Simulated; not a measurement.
# ZnO4: what a guessed cell relaxes into, part 2 of 4

Where does this trial cell of ZnO4 go when cell and atoms are let free?

DFT PBE, scalar-relativistic, plane waves, PAW.

### 4 Coarse relaxation

input.yaml reads:

```yaml
crystal:
  lattice:
    - [-1.78442233, 1.78442233, 3.49394273]
    - [1.78442233, -1.78442233, 3.49394273]
    - [1.78442233, 1.78442233, -3.49394273]
  atoms:
    - { symbol: Zn, position: [0.0, 0.0, 0.0] }
    - { symbol: O, position: [0.237, 0.237, 0.0], spin: 1.0 }
    - { symbol: O, position: [0.763, 0.763, 0.0], spin: 1.0 }
    - { symbol: O, position: [0.5, 0.0, 0.5], spin: 1.0 }
    - { symbol: O, position: [0.0, 0.5, 0.5], spin: 1.0 }
basis:
  ecutwfc: 420
kpoints:
  mp_grid: { grid: [6, 6, 6] }
hamiltonian:
  xc: pbe
scf:
  occupations: { method: gaussian, width: 0.1 }
  lower_state_search: "off"
output:
  forces: true
  stress: true
  eigenvalues: true
  populations: true
magnetization:
  spin_polarized: true
relax:
  adjacent_minimum: "off"
  f_tol: 0.04
  max_steps: 70
  cell: { stress_tol: 0.4 }
```

Command:

```
dft run input.yaml --threads 1 --pin off --max-ram 2560MiB --backend cpu --events-out ev --progress --plain --runs-dir out
```

What it wrote:

```text
Warning: RAYON_NUM_THREADS=1 ignored (pool sized by the plan → 1); use --threads N
Engine: dft, x86_64-unknown-linux-gnu
Pseudopotentials: kind: paw
Pseudopotential: Zn, paw, valence charge 12, recommended cutoff 420 eV (normal), Zn.paw
Pseudopotential: O, paw, valence charge 6, recommended cutoff 420 eV (normal), O.paw
Functional definition: PBE
  parameter kappa = 0.804
  parameter beta = 0.06672455060314922
  exchange = pbe_x(kappa = kappa, mu = beta*pi^2/3)
  correlation = pbe_c(beta = beta)
Crystal: 5 atoms, lattice volume = 44.501 Å³
Basis set: ecut = 420 eV, 867 PW (Γ), exchange–correlation on 60×60×60 points (8 copies of the dense FFT grid, shifted against one another)
Bands: 25, of which v1, the nominal top of the filled ones, is band 18 counted from 1 (17 counted from 0)
Symmetry: 16 space group operations
Space group: I4/mmm (ITA 139), of the structure as read, at distance tolerance 3.5e-5 Å
Magnetic group: BNS 139.531 (UNI 1191), of the structure as read, at distance tolerance 3.5e-5 Å
k-points: 30 of 216
Non-local potential: Zn, projectors of the file, l = 0: 2, l = 1: 2, l = 2: 3, l = 3: 1
Non-local potential: O, projectors of the file, l = 0: 2, l = 1: 2, l = 2: 1
PAW form: soft (Blöchl's): semilocal exchange-correlation on the pseudo side does not see the compensation charge
PAW one-centre angular grid: Zn, 590 points (default); XC on 64 Gauss nodes
PAW one-centre angular grid: O, 110 points (default); XC on 64 Gauss nodes
Initial density: superposition of atomic densities (chi_scale 0.1, normalization cell, long waves kept (reshape's long-wave potential 0.01 eV rms))
Starting moments: Σ|m| = 4 μB on 4 of 5 sites
Initial wavefunctions: pseudopotential atomic-orbital guess
Functional: x = pbe(κ = 0.804, μ = 0.2195149727645171), c = pbe(β = 0.06672455060314922)
SCF iter   1: F=—  HF=-5571.598158 eV  |F-HF|=—  |Δ(HF+E_count)|=         —  Δρ=6.82e-2 (↑3.98e-2 ↓6.82e-2)  dr2=2.86e0  dr2_m=5.33e-1  M=3.634 μB ∫|m|=3.645 μB  β_m=0.30  ethr=3.10e-3  ⟨swp⟩=5.3  Hψ=6640  notcnv=0
preconditioner: auto → Kerker (q_TF=auto, 2.634 Å⁻¹)  [metal: Δε(μ)=0.038 eV  Ē_g=16.647 eV  σ=0.100 eV  W_gap=0.21  n_scr=14 (ndim 8)  ℏωp=33.4 eV  f_vac=0.000  D(μ)=4.20/eV (n_scr^D=60)]
spin=Collinear: Kerker preconditioning applied to the charge; magnetization (m = ρ↑ − ρ↓) channel mixes plain (no charge-response kernel on spin).
SCF iter   2: F=—  HF=-5571.555043 eV  |F-HF|=—  |Δ(HF+E_count)|=   4.31e-2  Δρ=3.45e-2 (↑3.45e-2 ↓2.67e-2)  dr2=4.11e-1  dr2_m=2.36e-1  M=3.923 μB ∫|m|=3.931 μB  β_m=1.00  ethr=3.10e-3  ⟨swp⟩=2.8  Hψ=3000  notcnv=0  defer=115
SCF iter   3: F=—  HF=-5571.629238 eV  |F-HF|=—  |Δ(HF+E_count)|=   7.42e-2  Δρ=1.57e-2 (↑1.57e-2 ↓1.48e-2)  dr2=9.68e-2  dr2_m=4.39e-2  M=3.972 μB ∫|m|=3.995 μB  β_m=0.30  ethr=1.14e-3  ⟨swp⟩=2.1  Hψ=2271  notcnv=0  defer=117
SCF iter   4: F=—  HF=-5571.690745 eV  |F-HF|=—  |Δ(HF+E_count)|=   6.15e-2  Δρ=1.22e-2 (↑8.90e-3 ↓1.22e-2)  dr2=4.43e-2  dr2_m=3.02e-2  M=3.954 μB ∫|m|=3.979 μB  β_m=0.30  ethr=2.69e-4  ⟨swp⟩=2.7  Hψ=2664  notcnv=0  defer=111
SCF iter   5: F=—  HF=-5571.713285 eV  |F-HF|=—  |Δ(HF+E_count)|=   2.25e-2  Δρ=8.16e-3 (↑4.98e-3 ↓8.16e-3)  dr2=6.45e-3  dr2_m=1.59e-2  M=3.978 μB ∫|m|=4.003 μB  β_m=0.30  ethr=1.23e-4  ⟨swp⟩=2.7  Hψ=2471  notcnv=0  defer=111
SCF iter   6: F=—  HF=-5571.730126 eV  |F-HF|=—  |Δ(HF+E_count)|=   1.68e-2  Δρ=5.03e-3 (↑4.91e-3 ↓5.03e-3)  dr2=2.25e-3  dr2_m=9.10e-3  M=3.996 μB ∫|m|=4.022 μB  β_m=0.30  ethr=1.79e-5  ⟨swp⟩=2.3  Hψ=2440  notcnv=0  defer=111
SCF iter   7: F=—  HF=-5571.738135 eV  |F-HF|=—  |Δ(HF+E_count)|=   8.01e-3  Δρ=4.26e-3 (↑4.00e-3 ↓4.26e-3)  dr2=1.73e-3  dr2_m=6.30e-3  M=4.002 μB ∫|m|=4.028 μB  β_m=0.30  ethr=6.26e-6  ⟨swp⟩=2.4  Hψ=2317  notcnv=0  defer=111
Mixer restart at iter 7: flushing history
spin-set hold released at iteration 7 (site moments contracting): the magnetisation degrees of freedom join the quasi-Newton model from the next iteration; the mixer history was flushed
SCF iter   8: F=—  HF=-5571.742510 eV  |F-HF|=—  |Δ(HF+E_count)|=   4.38e-3  Δρ=3.95e-3 (↑3.02e-3 ↓3.95e-3)  dr2=1.85e-3  dr2_m=4.65e-3  M=4.004 μB ∫|m|=4.032 μB  β_m=0.65  ethr=4.80e-6  ⟨swp⟩=1.8  Hψ=1697  notcnv=0  defer=111
SCF iter   9: F=—  HF=-5571.748186 eV  |F-HF|=—  |Δ(HF+E_count)|=   5.68e-3  Δρ=2.82e-3 (↑1.83e-3 ↓2.82e-3)  dr2=7.38e-3  dr2_m=4.36e-4  M=4.008 μB ∫|m|=4.037 μB  β_m=0.56  ethr=4.80e-6  ⟨swp⟩=2.2  Hψ=2474  notcnv=0  defer=111
SCF iter  10: F=—  HF=-5571.747563 eV  |F-HF|=—  |Δ(HF+E_count)|=   6.23e-4  Δρ=7.79e-4 (↑3.34e-4 ↓7.79e-4)  dr2=6.15e-4  dr2_m=6.89e-5  M=4.009 μB ∫|m|=4.039 μB  β_m=0.73  ethr=4.80e-6  ⟨swp⟩=2.4  Hψ=2644  notcnv=0  defer=109
SCF iter  11: F=—  HF=-5571.747634 eV  |F-HF|=—  |Δ(HF+E_count)|=   7.12e-5  Δρ=6.86e-4 (↑6.18e-4 ↓6.86e-4)  dr2=3.97e-4  dr2_m=1.32e-5  M=4.002 μB ∫|m|=4.032 μB  β_m=0.55  ethr=1.71e-6  ⟨swp⟩=2.2  Hψ=1921  notcnv=0  defer=109
SCF iter  12: F=—  HF=-5571.747545 eV  |F-HF|=—  |Δ(HF+E_count)|=   8.91e-5  Δρ=1.50e-4 (↑1.39e-4 ↓1.50e-4)  dr2=2.66e-5  dr2_m=2.56e-6  M=4.004 μB ∫|m|=4.034 μB  β_m=0.77  ethr=1.10e-6  ⟨swp⟩=2.0  Hψ=1921  notcnv=0  defer=108
SCF iter  13: F=—  HF=-5571.747962 eV  |F-HF|=—  |Δ(HF+E_count)|=   4.17e-4  Δρ=8.34e-5 (↑5.10e-5 ↓8.34e-5)  dr2=3.71e-6  dr2_m=7.05e-7  M=4.003 μB ∫|m|=4.033 μB  β_m=0.89  ethr=7.40e-8  ⟨swp⟩=1.9  Hψ=2286  notcnv=0  defer=108
SCF iter  14: F=—  HF=-5571.747965 eV  |F-HF|=—  |Δ(HF+E_count)|=   3.27e-6  Δρ=7.79e-5 (↑4.04e-5 ↓7.79e-5)  dr2=2.79e-6  dr2_m=4.42e-7  M=4.004 μB ∫|m|=4.033 μB  β_m=0.94  ethr=1.03e-8  ⟨swp⟩=2.1  Hψ=2318  notcnv=0  defer=108
SCF iter  15: F=—  HF=-5571.747965 eV  |F-HF|=—  |Δ(HF+E_count)|=   2.79e-7  Δρ=2.66e-5 (↑1.02e-5 ↓2.66e-5)  dr2=2.64e-7  dr2_m=6.98e-8  M=4.003 μB ∫|m|=4.033 μB  β_m=0.94  ethr=7.74e-9  ⟨swp⟩=2.6  Hψ=2439  notcnv=0  defer=108
SCF iter  16: F=-5571.747965 eV  HF=-5571.747965 eV  |F-HF|=1.90e-8  |Δ(HF+E_count)|=   3.95e-8  Δρ=8.10e-6 (↑4.61e-6 ↓8.10e-6)  dr2=3.46e-8  dr2_m=4.72e-9  M=4.003 μB ∫|m|=4.033 μB  ethr=2.78e-10  ⟨swp⟩=7.8  Hψ=6134  notcnv=0
SCF 1 converged in 16 iterations: F = -5571.747965 eV  dr2 = 3.46e-8
relax step   1: F+E_penalty+E_count = -5571.74796527 eV  Δ(F+E_penalty+E_count) = +0.000e0 eV  max|allowed force component| = 5.591e0 eV/Å  Δτ_max = 0.0000 Å  P = +54.292 GPa  Ω = 44.501 Å³  (16 SCF iters, dr2 threshold 1.00e-7 eV, accepted)
[... from here on, the SCF cycles and remarks between the steps are left out ...]
relax step   2: F+E_penalty+E_count = -5573.06680961 eV  Δ(F+E_penalty+E_count) = -1.319e0 eV  max|allowed force component| = 3.312e0 eV/Å  Δτ_max = 0.0013 Å  P = +27.163 GPa  Ω = 49.849 Å³  energy of the carried Pulay correction = -3.635e-2 eV  (12 SCF iters, dr2 threshold 5.00e-7 eV, accepted)
relax step   3: F+E_penalty+E_count = -5574.03822515 eV  Δ(F+E_penalty+E_count) = -9.714e-1 eV  max|allowed force component| = 1.841e0 eV/Å  Δτ_max = 0.1302 Å  P = +8.596 GPa  Ω = 53.952 Å³  energy of the carried Pulay correction = -6.159e-2 eV  (12 SCF iters, dr2 threshold 5.00e-7 eV, accepted)
relax step   4: F+E_penalty+E_count = -5574.38576261 eV  Δ(F+E_penalty+E_count) = -3.475e-1 eV  max|allowed force component| = 5.677e-1 eV/Å  Δτ_max = 0.1907 Å  P = -0.311 GPa  Ω = 54.013 Å³  energy of the carried Pulay correction = -6.195e-2 eV  (11 SCF iters, dr2 threshold 5.00e-7 eV, accepted)
relax step   5: F+E_penalty+E_count = -5574.43066379 eV  Δ(F+E_penalty+E_count) = -4.490e-2 eV  max|allowed force component| = 2.496e-1 eV/Å  Δτ_max = 0.0798 Å  P = +1.467 GPa  Ω = 52.468 Å³  energy of the carried Pulay correction = -5.271e-2 eV  (8 SCF iters, dr2 threshold 5.00e-7 eV, accepted)
relax step   6: F+E_penalty+E_count = -5574.45341425 eV  Δ(F+E_penalty+E_count) = -2.275e-2 eV  max|allowed force component| = 4.158e-2 eV/Å  Δτ_max = 0.0131 Å  P = +0.150 GPa  Ω = 53.130 Å³  energy of the carried Pulay correction = -5.670e-2 eV  (8 SCF iters, dr2 threshold 5.00e-7 eV, accepted)
relax step   7: F+E_penalty+E_count = -5574.45386656 eV  Δ(F+E_penalty+E_count) = -4.523e-4 eV  max|allowed force component| = 3.188e-3 eV/Å  Δτ_max = 0.0030 Å  P = +0.037 GPa  Ω = 53.251 Å³  energy of the carried Pulay correction = -5.743e-2 eV  (6 SCF iters, dr2 threshold 5.00e-7 eV, accepted)
relax step   8: F+E_penalty+E_count = -5574.65043803 eV  Δ(F+E_penalty+E_count) = -1.966e-1 eV  max|allowed force component| = 3.999e-3 eV/Å  Δτ_max = 0.0000 Å  P = +4.834 GPa  Ω = 53.251 Å³  stress off target by 6.19e0 GPa  SCF on the basis re-selected at this cell (its energy is not comparable with the rows above)  (9 SCF iters)
relax step   9: F+E_penalty+E_count = -5574.68301928 eV  Δ(F+E_penalty+E_count) = -3.258e-2 eV  max|allowed force component| = 1.595e-2 eV/Å  Δτ_max = 0.0082 Å  P = +0.702 GPa  Ω = 55.398 Å³  energy of the carried Pulay correction = -1.612e-2 eV  (8 SCF iters, dr2 threshold 5.00e-7 eV, accepted)
relax step  10: F+E_penalty+E_count = -5574.68089316 eV  Δ(F+E_penalty+E_count) = +2.126e-3 eV  max|allowed force component| = 9.298e-3 eV/Å  Δτ_max = 0.0031 Å  P = -0.066 GPa  Ω = 55.857 Å³  energy of the carried Pulay correction = -2.020e-2 eV  (7 SCF iters, dr2 threshold 5.00e-7 eV, accepted)
relax step  11: F+E_penalty+E_count = -5574.70478342 eV  Δ(F+E_penalty+E_count) = -2.389e-2 eV  max|allowed force component| = 1.063e-2 eV/Å  Δτ_max = 0.0000 Å  P = +0.101 GPa  Ω = 55.857 Å³  stress off target by 3.15e-1 GPa  SCF on the basis re-selected at this cell (its energy is not comparable with the rows above)  (8 SCF iters)
basis re-selected at this cell: Δ(F+E_penalty+E_count) = -2.389e-2 eV, ΔP = +0.167 GPa vs the last step (what re-selecting the basis moved, of the pressure what is left beyond the Pulay correction that the steps carried, after the strain that the cell walked since its last selection, with what the two solves' SCF thresholds leave and, on support functions, any second-order correction that the steps lacked; it is no measure of the basis error at this ecutwfc). This SCF's stress stands 3.15e-1 GPa from its target on what of the cell is left free (relax.cell.stress_tol is 4.00e-1 GPa) and its largest allowed force component is 1.06e-2 eV/Å (relax.f_tol is 4.00e-2 eV/Å): within both
SCF converged after 8 iterations
Magnetization: 5.9987 μB (20.9994 up, 15.0006 down)
Absolute magnetization: 6.0949 μB (∫|ρ↑−ρ↓|, with the PAW one-centre terms)
Spin contamination: 0.0261 ħ² per cell (⟨S²⟩ above its minimum at these occupations)
Per-site moments (μB) at R_I (Å): [(0.1904290791388204, 0.8296425508372431), (1.459190887174193, 0.8407791233745249), (1.4591908871741928, 0.8407791233745248), (1.203030412415637, 0.8296425508372431), (1.2030304124156366, 0.8296425508372431)]
Free energy (F): -5574.704783 eV
Harris-Foulkes:  -5574.704783 eV  (|F-HF|=2.21e-10)
Internal energy: -5574.694632 eV  (E = F + TS)
E sigma→0 (E₀):  -5574.699708 eV
Entropy (-TS):   -0.010151 eV (-2.030 meV/atom)
Fermi energy:    3.623853 eV
--- Per-component energies (eV) ---
  E_band       = -96.197213
  E_kinetic    = 803.078832
  E_local      = -3051.253251  (includes V_loc(G=0)·N_el)
  E_nonlocal   = 812.349410
  E_hartree    = 1144.725359
  E_xc         = -422.035049
  E_vxc        = -414.762933  (∫ρ·V_xc dr)
  E_paw        = -2456.279365  (= ΣΔE_a)
  E_vpaw       = -535.068429  (= ΣTr[D̂ρ^β])
  E_aug_tail   = 0.008595  (compensation charges beyond the density's cutoff)
  E_ewald      = -2405.289164
  E_smearing   = -0.010151  (= −TS)
  E_closure    = -0.000000  (closes the sum)
  Σ components = -5574.704783   (vs F -5574.704783, Δ=0.00e0)
--- Forces (eV/Å), atoms counted from 1 ---
  atom   1  Zn     0.00000000     0.00000000     0.00000000
  atom   2  O     -0.00000000    -0.00000000    -0.01062756
  atom   3  O      0.00000000    -0.00000000     0.01062756
  atom   4  O      0.00000000     0.00000000     0.00000000
  atom   5  O      0.00000000     0.00000000     0.00000000
  max |Σ_I F_I| component: 1.39e-17 eV/Å
--- Stress (GPa, compression-positive) ---
        0.309476       0.000000      -0.000000
        0.000000       0.309476       0.000000
       -0.000000      -0.000000      -0.315062
  P = ⅓ Tr σ = 0.1013 GPa (1.013 kbar)
--- Band table (eV; the first three rows and the last of 60) ---
  k-point 0 ↑: bands = ["-15.7006", "-13.7850", "-13.7589", "-13.3128", "-2.0398", "-1.7175", "-1.7175", "-1.4155", "-1.0654", "-0.5888", "-0.5888", "-0.5228", "0.5910", "0.5910", "0.7375", "0.7375", "1.0997", "1.1143", "2.6472", "2.7670", "2.7670", "9.4280", "15.9770", "18.3568", "18.7604"]
  k-point 1 ↑: bands = ["-15.4853", "-13.8479", "-13.8296", "-13.3824", "-2.1877", "-1.9542", "-1.9066", "-1.7063", "-1.6777", "-1.2162", "-0.3702", "0.2617", "0.3178", "0.4352", "1.0403", "1.1924", "1.7891", "1.8323", "2.2997", "2.5335", "2.7229", "10.3086", "16.3136", "17.3474", "17.8114"]
  k-point 2 ↑: bands = ["-14.9177", "-13.9697", "-13.9662", "-13.6548", "-2.6517", "-2.6084", "-2.5158", "-2.2676", "-1.6666", "-1.5015", "-0.0210", "0.1998", "0.2844", "1.1107", "1.2087", "1.4034", "2.2489", "2.3935", "2.4466", "2.8586", "2.9263", "12.2284", "15.8283", "15.9309", "16.1567"]
  k-point 29 ↓: bands = ["-12.7352", "-11.7881", "-11.6669", "-11.1013", "-1.5037", "-1.3190", "-1.3190", "-1.2624", "-0.6525", "-0.0268", "-0.0268", "2.6610", "2.7831", "3.0673", "3.0673", "3.3468", "4.0622", "4.6203", "4.6203", "5.2313", "5.2313", "10.8349", "16.5491", "17.9937", "19.7954"]
--- Relaxed structure (9 steps of the walk, 9 accepted, 2 SCFs on fresh bases) ---
  F+E_penalty+E_count = -5574.70478342 eV   max|allowed force component| = 1.063e-2 eV/Å   (the final SCF, on the basis selected at the relaxed cell)
  cell:  # Å, volume = 55.8572 Å³
    - [-2.011254668696347, 2.011254668696347, 3.4521128608697738]
    - [2.011254668696347, -2.011254668696347, 3.4521128608697738]
    - [2.011254668696347, 2.011254668696347, -3.4521128608697738]
  atoms:
    - { symbol: Zn, position: [-8.005974399622178e-19, -8.005974399622168e-19, 3.0035190294185764e-34] }
    - { symbol: O, position: [0.29521810300668033, 0.29521810300668033, -8.253712544191427e-34] }
    - { symbol: O, position: [0.7047818969933195, 0.7047818969933195, -8.62576451478886e-34] }
    - { symbol: O, position: [0.5, -8.005974399622166e-19, 0.5] }
    - { symbol: O, position: [-8.005974399622162e-19, 0.5, 0.5] }
--- Löwdin populations: 5 sites ---
  site symbol       q [e]    m [muB]
     0     Zn     10.3577     0.1165
     1      O      6.2748     1.6213
     2      O      6.2748     1.6213
     3      O      6.4790     1.3371
     4      O      6.4790     1.3371
  spilling = 0.003741 (of n_electrons = 36.000000)
```

It took 2.3 min on 1 thread of AMD EPYC (Zen 3), shared host; peak memory 0.4 GiB.

Step by step:

```csv
step,energy from step 1 (eV/cell),largest force component (eV/Å),pressure (GPa),volume (Å³)
1,0.0000,5.5906,54.29,44.50
2,-1.3188,3.3125,27.16,49.85
3,-2.2903,1.8405,8.60,53.95
4,-2.6378,0.5677,-0.31,54.01
5,-2.6827,0.2496,1.47,52.47
6,-2.7054,0.0416,0.15,53.13
7,-2.7059,0.0032,0.04,53.25
8,-2.9025,0.0040,4.83,53.25
9,-2.9351,0.0160,0.70,55.40
10,-2.9329,0.0093,-0.07,55.86
11,-2.9568,0.0106,0.10,55.86
```

Step 1 is the start. Steps 8, 11 each repeat the geometry before them on a plane-wave basis chosen anew, so the energy can jump there without any move. The walk judges its steps with a correction for the finite basis (Pulay term) that this column leaves out, so accepted steps can climb here and lower ones be refused.

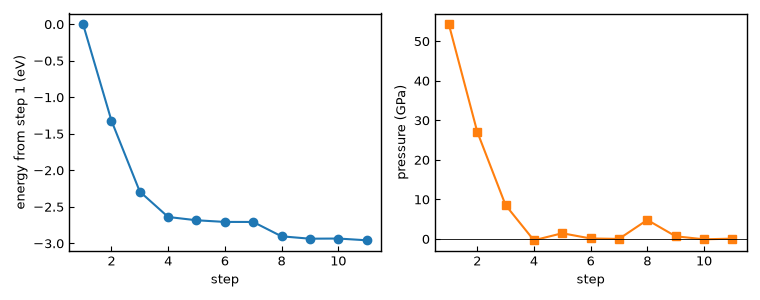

Energy and pressure along the relaxation.

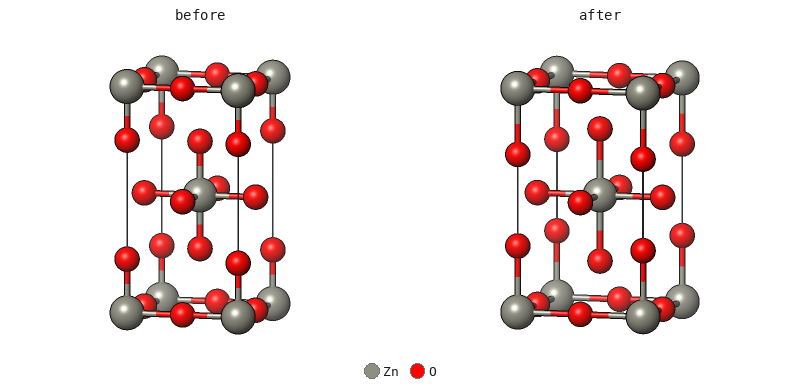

The structure before (left) and after (right) the relaxation, drawn at the same scale.

Lengths and angles in the start's conventional setting:

|  | before | after | change |
| --- | --- | --- | --- |
| a (Å) | 3.569 | 4.023 | +12.7 % |
| b (Å) | 3.569 | 4.023 | +12.7 % |
| c (Å) | 6.988 | 6.904 | -1.2 % |
| volume (Å³/atom) | 8.90 | 11.17 | +25.5 % |
| shortest distance (Å) | 1.656 | 2.011 | +21.4 % |
| space group (0.01 Å) | I4/mmm | I4/mmm | same |

The end holds layers, chains or molecules that no bond joins, and this functional has no dispersion term, so the space between them comes out too large.

Forces and stress were held to the start's 16 operations: a distortion of lower symmetry was not tested.

By site:

```
atom  moment in the atom's sphere (μB)  Löwdin electrons
 Zn1                              0.19             10.36
  O2                              1.46              6.27
  O3                              1.46              6.27
  O4                              1.20              6.48
  O5                              1.20              6.48
```

(Part 2 of 4 ends here.)
